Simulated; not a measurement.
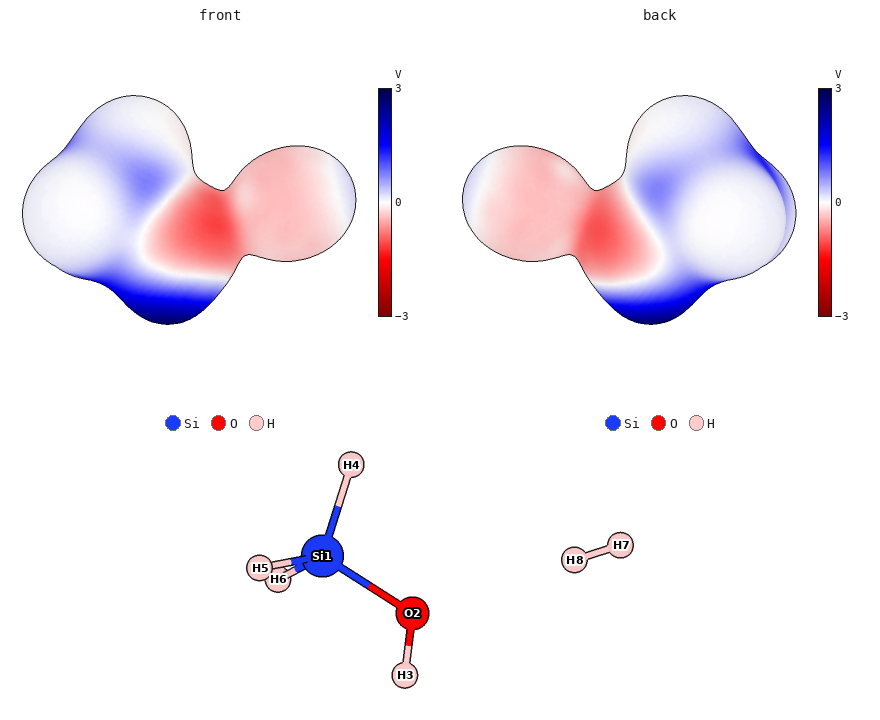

Figure. H₄OSi···H₂. The molecular electrostatic potential painted on the density surface at 0.002 e/bohr³, seen from the front and from behind; the colour scale runs from red (negative) to blue (positive). The bare structure is drawn below in the same view.

These are results of RKS PBE/def2-mTZVP, not measurements.

The calculation's input:

```
crystal:
  periodic: [false, false, false]
  atoms:
    - { symbol: Si, position_ang: [-0.139465, 0.132206, 0.077795] }
    - { symbol: O, position_ang: [-0.123413, 0.08648, 1.757052] }
    - { symbol: H, position_ang: [-0.987843, 0.244577, 2.181241] }
    - { symbol: H, position_ang: [1.2711, 0.309419, -0.368837] }
    - { symbol: H, position_ang: [-0.959719, 1.298029, -0.394467] }
    - { symbol: H, position_ang: [-0.717359, -1.10425, -0.542385] }
    - { symbol: H, position_ang: [1.287504, -2.000813, 0.811817] }
    - { symbol: H, position_ang: [1.099596, -1.735047, 1.445685] }
basis:
  gaussian: { orbitals: def2-mTZVP }
hamiltonian:
  xc: pbe
relax:
  f_tol: 0.03
  max_steps: 50
output:
  orbitals: {}
```

Run with:

```sh
dft run input.yaml --threads 1 --pin off --max-ram 2048MiB --backend cpu --events-out ev --progress --plain --runs-dir out
```

The fields are those of the run's last geometry, not of the input's.

> Which sites attract a positive test charge, and which a negative one?

A positive charge is drawn to the negative regions and a negative charge to the positive ones. The most negative region (about −1.1 V) lies over O2, the most positive (about +2.7 V) over H3. O2 is a likely acceptor of a hydrogen bond.

Run time: a run of the PBE/def2-mTZVP relaxation behind this (8 atoms in its input) took 36 s (wall time) on one thread of Intel Xeon Platinum 8259CL (Skylake/Cascade Lake), with a peak memory of 0.13 GiB. The host was shared, and the program was a development build.
